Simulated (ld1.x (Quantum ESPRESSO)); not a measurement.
# K: generating and testing an ultrasoft potential

Task: generate the file, and judge it by its errors in other configurations, its logarithmic derivatives, its ghosts and its cutoff.

Method: ld1.x (Quantum ESPRESSO) 7.5, PBE, scalar-relativistic.

## (1) Starting point

Typed settings, in words:

```json
{"element": "potassium (K, Z = 19)", "type": "ultrasoft", "frozen core": "[Ne]", "valence charge": "9", "reference configuration": "3s2 3p6 4s1 4p0", "partial waves": "3s (bound): rcut 1.75, rcutus 2.05 bohr; 4s (bound): rcut 1.75, rcutus 2.05 bohr; 3p (bound): rcut 2.05, rcutus 2.50 bohr; 4p (bound, empty): rcut 2.05, rcutus 2.50 bohr; 3d channel at 0.1 Ry: rcut 1.85, rcutus 2.40 bohr", "local potential": "all-electron potential smoothed inside 1.85 bohr (lloc = -1)", "core correction": "not asked for", "augmentation charge": "PSQ, inside the norm-conserving radii"}
```

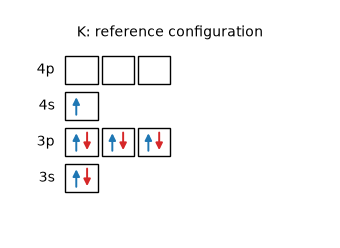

The outer shells as boxes. The arrows follow Hund's rule for the drawing; the calculation itself is spin-unpolarised.

An earlier all-electron run gives the scale for the radii.

All-electron outer shells of the reference configuration (PBE, scalar-relativistic, ld1.x):

```json
{"shell": "2s", "level (eV)": "-353.41", "outermost node (bohr)": "0.11", "outermost maximum (bohr)": "0.32"}
{"shell": "2p", "level (eV)": "-280.12", "outermost node (bohr)": "–", "outermost maximum (bohr)": "0.26"}
{"shell": "3s", "level (eV)": "-35.34", "outermost node (bohr)": "0.48", "outermost maximum (bohr)": "1.08"}
{"shell": "3p", "level (eV)": "-18.81", "outermost node (bohr)": "0.45", "outermost maximum (bohr)": "1.15"}
{"shell": "4s", "level (eV)": "-2.32", "outermost node (bohr)": "1.59", "outermost maximum (bohr)": "4.18"}
{"shell": "4p", "level (eV)": "-0.80", "outermost node (bohr)": "1.88", "outermost maximum (bohr)": "5.71"}
```

## (2) The generation run

File K.in:

```
 &input
   title='K', zed=19., rel=1, dft='PBE', iswitch=3,
   config='[Ar] 3d-2 4s1 4p0',
   nld=3, rlderiv=2.70, eminld=-5.0, emaxld=5.0, deld=0.02
 /
 &inputp
   pseudotype=3, tm=.true., lloc=-1, rcloc=1.85,
   nlcc=.false.,
   which_augfun='PSQ', rmatch_augfun_nc=.true.,
   file_pseudopw='K.UPF', file_wfcaegen='ae.wfc', file_wfcncgen='nc.wfc', file_beta='beta', file_chi='chi', file_wfcusgen='us.wfc'
 /
5
3S  1  0   2.00   0.00  1.75  2.05  0.0
4S  2  0   1.00   0.00  1.75  2.05  0.0
3P  2  1   6.00   0.00  2.05  2.50  0.0
4P  3  1   0.00   0.00  2.05  2.50  0.0
3D  3  2  -2.00   0.10  1.85  2.40  0.0
 &test
   configts(1)='3s2 3p6 4s1 4p0'
 /
```

The run is started by

```bash
$ ld1.x < K.in > K.out
```

The output, K.out (without the banner and most projector matrices):

```text
     Program LD1 v.7.5

     !!!!!!!!!!!!!!!!!!! WARNING !!!!!!!!!!!!!!!!!!!!!!!
     Message from routine ld1_readin:
     US requires at least two energies per channel 3D
     !!!!!!!!!!!!!!!!!!!!!!!!!!!!!!!!!!!!!!!!!!!!!!!!!!!
     --------------------------- All-electron run ----------------------------

     K
     scalar relativistic calculation

     atomic number is 19.00
     dft =PBE   lsd =0 sic =0 latt =0  beta=0.20 tr2=1.0E-14
     Exchange-correlation= PBE
                           (   1   4   3   4   0   0   0)
     mesh =1165 r(mesh) = 100.03909 a.u. xmin = -7.00 dx = 0.01250
     1 Ry =  13.60569312 eV, c = 137.03599908

     n l     nl                  e(Ry)          e(Ha)          e(eV)
     1 0     1S 1( 2.00)      -258.8808      -129.4404     -3522.2524
     2 0     2S 1( 2.00)       -25.9748       -12.9874      -353.4056
     2 1     2P 1( 6.00)       -20.5884       -10.2942      -280.1191
     3 0     3S 1( 2.00)        -2.5976        -1.2988       -35.3428
     3 1     3P 1( 6.00)        -1.3828        -0.6914       -18.8133
     4 0     4S 1( 1.00)        -0.1704        -0.0852        -2.3190
     4 1     4P 1( 0.00)        -0.0591        -0.0296        -0.8045

     final scf error:  5.6E-15 reached in  24 iterations

     Etot =   -1204.175386 Ry,    -602.087693 Ha,  -16383.640768 eV

     Ekin =    1211.394882 Ry,     605.697441 Ha,   16481.867017 eV
     Encl =   -2865.721864 Ry,   -1432.860932 Ha,  -38990.132255 eV
     Eh   =     516.863059 Ry,     258.431529 Ha,    7032.280166 eV
     Exc  =     -66.711463 Ry,     -33.355732 Ha,    -907.655696 eV

     normalization and overlap integrals

     s(1S/1S) =  1.000000  <r> =   0.0811  <r2> =    0.0088  r(max) =   0.0533
     s(2S/2S) =  1.000000  <r> =   0.3876  <r2> =    0.1781  r(max) =   0.3184
     s(2P/2P) =  1.000000  <r> =   0.3506  <r2> =    0.1524  r(max) =   0.2640
     s(3S/3S) =  1.000000  <r> =   1.2687  <r2> =    1.8646  r(max) =   1.0839
     s(3P/3P) =  1.000000  <r> =   1.4349  <r2> =    2.4503  r(max) =   1.1538
     s(4S/4S) =  1.000000  <r> =   5.0068  <r2> =   29.0044  r(max) =   4.1810
     s(4P/4P) =  1.000000  <r> =   7.1301  <r2> =   59.2675  r(max) =   5.7148

     ------------------------ End of All-electron run ------------------------

     --------------------- Generating US pseudopotential ---------------------

      Generating local potential from pseudized AE potential:
      Matching radius rcloc =   1.8500

      Local pseudo, rcloc= 1.832 Estimated cut-off energy=     7.40 Ry
      Wfc-us  3S rcutus= 2.025  Estimated cut-off energy=    13.01 Ry
      Wfc-us  4S rcutus= 2.025  Estimated cut-off energy=    26.28 Ry
      Wfc-us  3P rcutus= 2.473  Estimated cut-off energy=    13.78 Ry
      Wfc-us  4P rcutus= 2.473  Estimated cut-off energy=    25.90 Ry
      Wfc-us  3D rcutus= 2.412  Estimated cut-off energy=    19.03 Ry

     Q pseudized with Bessel functions
     Expected ecutrho=     119.9109 due to l1=  2   l2=  2

     ------------------- End of pseudopotential generation -------------------

     [... the all-electron block is printed once more ...]


     Computing logarithmic derivative in   2.71646
     Computing logarithmic derivative in   2.71646
     Computing the partial wave expansion
     R is outside the sphere for l=    0 j= 0.00
     R is outside the sphere for l=    0 j= 0.00
     R is outside the sphere for l=    1 j= 0.00
     R is outside the sphere for l=    1 j= 0.00
     R is outside the sphere for l=    2 j= 0.00

     ---------------------- Testing the pseudopotential ----------------------

     K
     scalar relativistic calculation

     atomic number is 19.00   valence charge is  9.00
     dft =PBE   lsd =0 sic =0 latt =0  beta=0.20 tr2=1.0E-14
     mesh =1165 r(mesh) = 100.03909 xmin = -7.00 dx = 0.01250

     n l     nl             e AE (Ry)        e PS (Ry)    De AE-PS (Ry)
     1 0     3S   1( 2.00)       -2.59765       -2.59763       -0.00001
     2 1     3P   1( 6.00)       -1.38276       -1.38274       -0.00001
     2 0     4S   1( 1.00)       -0.17044       -0.17044       -0.00000
     3 1     4P   1( 0.00)       -0.05913       -0.05913       -0.00000

     eps = 2.4E-16  iter =  4

     Etot =   -1204.175386 Ry,    -602.087693 Ha,  -16383.640768 eV
     Etotps =   -57.131604 Ry,     -28.565802 Ha,    -777.315075 eV

     Ekin =      12.379834 Ry,       6.189917 Ha,     168.436220 eV
     Encl =    -115.124212 Ry,     -57.562106 Ha,   -1566.344699 eV
     Ehrt =      45.998689 Ry,      22.999345 Ha,     625.844051 eV
     Ecxc =      -8.493972 Ry,      -4.246986 Ha,    -115.566374 eV
     Epseu=       8.108056 Ry,       4.054028 Ha,     110.315727 eV

     ---------------------- End of pseudopotential test ----------------------
```

It took 1.3 s on 1 thread, shared host. (Generation and the later configuration tests together.)

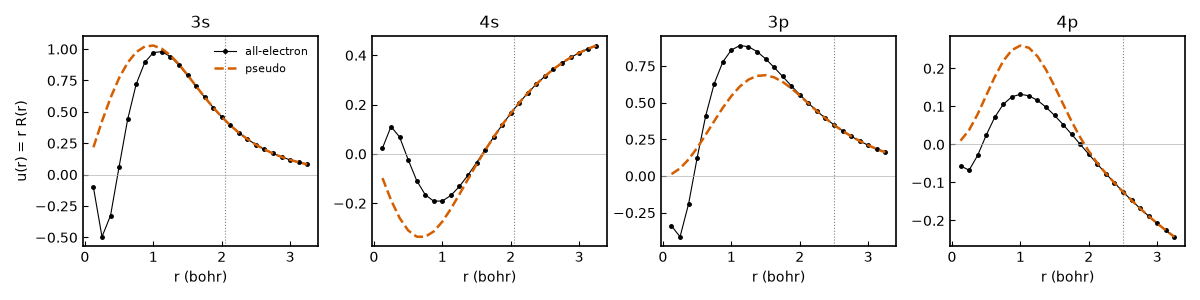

Bound waves of the atom and their pseudo partners (3s, 4s, 3p, 4p), with the matching radii dotted. The curves join 26 sampled radii, too few to resolve the innermost nodes.

## (3) Configuration tests

File K.test.in:

```
 &input
   title='K', zed=19., rel=1, dft='PBE', iswitch=2,
   config='[Ar] 3d-2 4s1 4p0'
 /
 &test
   file_pseudo='K.UPF', nconf=6,
   configts(1)='3s2 3p6 4s1 4p0',
   configts(2)='3s2 3p6 4s0 4p0',
   configts(3)='3s2 3p6 4s0.5 4p0',
   configts(4)='3s2 3p6 4s0 4p1',
   configts(5)='3s2 3p5 4s1 4p0',
   configts(6)='3s1 3p6 4s1 4p0'
 /
```

The run is started by

```bash
$ ld1.x < K.test.in > K.test.out
```

K.test.out, the pseudopotential blocks, each with the warnings that came before it:

```text
     ---------------------- Testing the pseudopotential ----------------------

     K
     scalar relativistic calculation

     atomic number is 19.00   valence charge is  9.00
     dft =PBE   lsd =0 sic =0 latt =0  beta=0.20 tr2=1.0E-14
     mesh =1165 r(mesh) = 100.03909 xmin = -7.00 dx = 0.01250

     n l     nl             e AE (Ry)        e PS (Ry)    De AE-PS (Ry)
     1 0     3S   1( 2.00)       -2.59765       -2.59763       -0.00001
     2 1     3P   1( 6.00)       -1.38276       -1.38274       -0.00001
     2 0     4S   1( 1.00)       -0.17044       -0.17044       -0.00000
     3 1     4P   1( 0.00)       -0.05913       -0.05913       -0.00000

     eps = 2.4E-16  iter =  4

     Etot =   -1204.175386 Ry,    -602.087693 Ha,  -16383.640768 eV
     Etotps =   -57.131604 Ry,     -28.565802 Ha,    -777.315075 eV

     Ekin =      12.379834 Ry,       6.189917 Ha,     168.436220 eV
     Encl =    -115.124212 Ry,     -57.562106 Ha,   -1566.344699 eV
     Ehrt =      45.998689 Ry,      22.999345 Ha,     625.844051 eV
     Ecxc =      -8.493972 Ry,      -4.246986 Ha,    -115.566374 eV
     Epseu=       8.108056 Ry,       4.054028 Ha,     110.315727 eV

     ---------------------- End of pseudopotential test ----------------------

     Warning: n=3, l=1 expected 1 nodes, found 2
     ---------------------- Testing the pseudopotential ----------------------

     K
     [...]
     n l     nl             e AE (Ry)        e PS (Ry)    De AE-PS (Ry)
     1 0     3S   1( 2.00)       -3.04669       -3.05614        0.00946  !
     2 1     3P   1( 6.00)       -1.82895       -1.83705        0.00810  !
     2 0     4S   1( 0.00)       -0.45678       -0.45758        0.00079
     3 1     4P   1( 0.00)       -0.27572       -0.35844        0.08272  !

     eps = 9.9E-16  iter =  7

     Etot =   -1203.858303 Ry,    -601.929152 Ha,  -16379.326636 eV
     Etotps =   -56.814295 Ry,     -28.407148 Ha,    -772.997866 eV
     dEtot_ae =       0.317083 Ry
     dEtot_ps =       0.317309 Ry,   Delta E=      -0.000226 Ry

     [...]
     ---------------------- End of pseudopotential test ----------------------

     ---------------------- Testing the pseudopotential ----------------------

     K
     [...]
     n l     nl             e AE (Ry)        e PS (Ry)    De AE-PS (Ry)
     1 0     3S   1( 2.00)       -2.80496       -2.80781        0.00285
     2 1     3P   1( 6.00)       -1.58916       -1.59160        0.00244
     2 0     4S   1( 0.50)       -0.31483       -0.31497        0.00013
     3 1     4P   1( 0.00)       -0.17550       -0.18204        0.00654  !

     eps = 6.3E-15  iter =  7

     Etot =   -1204.054743 Ry,    -602.027371 Ha,  -16381.999332 eV
     Etotps =   -57.010936 Ry,     -28.505468 Ha,    -775.673295 eV
     dEtot_ae =       0.120643 Ry
     dEtot_ps =       0.120669 Ry,   Delta E=      -0.000025 Ry

     [...]
     ---------------------- End of pseudopotential test ----------------------

     ---------------------- Testing the pseudopotential ----------------------

     K
     [...]
     n l     nl             e AE (Ry)        e PS (Ry)    De AE-PS (Ry)
     1 0     3S   1( 2.00)       -2.70644       -2.68183       -0.02462  !
     2 1     3P   1( 6.00)       -1.48995       -1.46694       -0.02301  !
     2 0     4S   1( 0.00)       -0.21941       -0.21381       -0.00560  !
     3 1     4P   1( 1.00)       -0.10196       -0.09956       -0.00240

     eps = 6.9E-15  iter = 18

     Etot =   -1204.061261 Ry,    -602.030630 Ha,  -16382.088016 eV
     Etotps =   -57.018594 Ry,     -28.509297 Ha,    -775.777492 eV
     dEtot_ae =       0.114125 Ry
     dEtot_ps =       0.113010 Ry,   Delta E=       0.001115 Ry

     [...]
     ---------------------- End of pseudopotential test ----------------------

     ---------------------- Testing the pseudopotential ----------------------

     K
     [...]
     n l     nl             e AE (Ry)        e PS (Ry)    De AE-PS (Ry)
     1 0     3S   1( 2.00)       -3.56091       -3.71511        0.15421  !
     2 1     3P   1( 5.00)       -2.30865       -2.42892        0.12028  !
     2 0     4S   1( 1.00)       -0.63218       -0.64624        0.01406  !
     3 1     4P   1( 0.00)       -0.42433       -0.42433        0.00000

     eps = 7.0E-15  iter = 10

     Etot =   -1202.343089 Ry,    -601.171544 Ha,  -16358.711095 eV
     Etotps =   -55.236333 Ry,     -27.618167 Ha,    -751.528597 eV
     dEtot_ae =       1.832297 Ry
     dEtot_ps =       1.895271 Ry,   Delta E=      -0.062974 Ry

     [...]
     ---------------------- End of pseudopotential test ----------------------

     ---------------------- Testing the pseudopotential ----------------------

     K
     [...]
     n l     nl             e AE (Ry)        e PS (Ry)    De AE-PS (Ry)
     1 0     3S   1( 1.00)       -3.60095       -3.82136        0.22041  !
     2 1     3P   1( 6.00)       -2.34480       -2.51594        0.17114  !
     2 0     4S   1( 1.00)       -0.63555       -0.65823        0.02269  !
     3 1     4P   1( 0.00)       -0.42586       -0.42586        0.00000

     eps = 2.1E-15  iter = 16

     Etot =   -1201.088869 Ry,    -600.544435 Ha,  -16341.646569 eV
     Etotps =   -53.940967 Ry,     -26.970484 Ha,    -733.904247 eV
     dEtot_ae =       3.086517 Ry
     dEtot_ps =       3.190637 Ry,   Delta E=      -0.104120 Ry

     [...]
     ---------------------- End of pseudopotential test ----------------------
```

Excitation and ionisation energies from 3s2 3p6 4s1 4p0, with the error of the potential. A star marks tests that logged a warning.

```tsv
valence configuration	charge	ΔE all-electron (eV)	error AE − PS (meV)
3s2 3p6 4s0 4p0 *	+1	4.314	-3.1
3s2 3p6 4s0.5 4p0	+0.5	1.641	-0.3
3s2 3p6 4s0 4p1	0	1.553	+15
3s2 3p5 4s1 4p0	+1	24.930	-857
3s1 3p6 4s1 4p0	+1	41.994	-1417
```

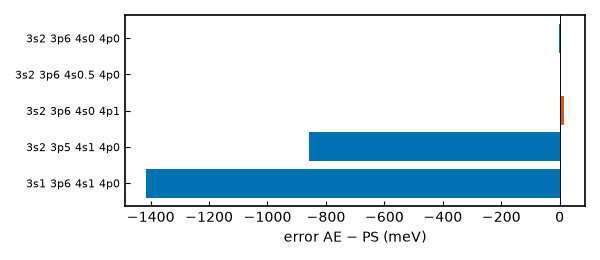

Error of the potential in each test configuration.

## (4) Logarithmic derivatives

Taken from the files of the generation run. The phase is arctan(r·u′/u) with u = r·R, unwrapped, with energies in Ry. A pole is an energy at which the radial function vanishes at the test radius. The pseudo phase is shifted by a multiple of π to meet the all-electron one at the reference energy. Levels narrower than the energy grid can be missing from the poles. Left out: p, where the overlap operator is not positive , so their phases aren't trusted. The last column is the largest difference on the grid between −1 and +1 Ry.

```tsv
channel	radius (bohr)	reference (Ry)	poles AE	poles PS	window around the reference with phases within 0.05 rad (Ry)	largest difference near zero (rad)
s	2.72	-0.17	-2.50, 3.41	-2.50, 3.46	the whole range	0.002
d	2.72	0.10	0.81	0.93	below 0.9	0.057
```

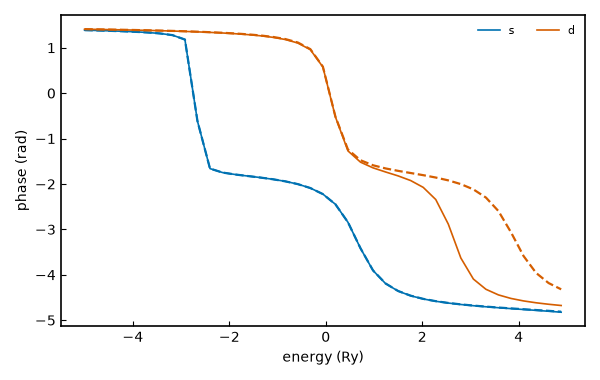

Phases by channel: all-electron solid, pseudo dashed.

## (5) Cutoff and ghost test in a Bessel basis

This step uses the generator's waves and projectors in a separate script. Basis: spherical Bessel functions vanishing at 20 bohr, q² up to the cutoff; potential fixed at the reference.

No cutoffs are read. The overlap operator is not positive in p (lowest eigenvalue -22.470), so the test is not defined there. The ghost test is not conclusive.

## (6) What came out

| quantity | value |
| --- | --- |
| cutoffs | not determined |
| bound ghosts | not determined |
| largest test error (AE − PS) | -1417 meV, for 3s1 3p6 4s1 4p0 |
| largest phase difference near zero energy, channels read | 0.057 rad |
| lowest eigenvalue of the overlap (Bessel basis) | -22.470 (p) |
| density cutoff estimated by the generator | 120 Ry |

The overlap operator is not positive definite in p, so a plane-wave run would break down once the basis is large enough. By total energies transferability is poor: the largest error is 1417 meV on 42.0 eV, for 3s1 3p6 4s1 4p0. No cutoffs are read. Ghosts could not be judged. Of the channels read, d scatters worst near zero energy, by up to 0.06 rad. All of this concerns the isolated atom, not yet a solid.
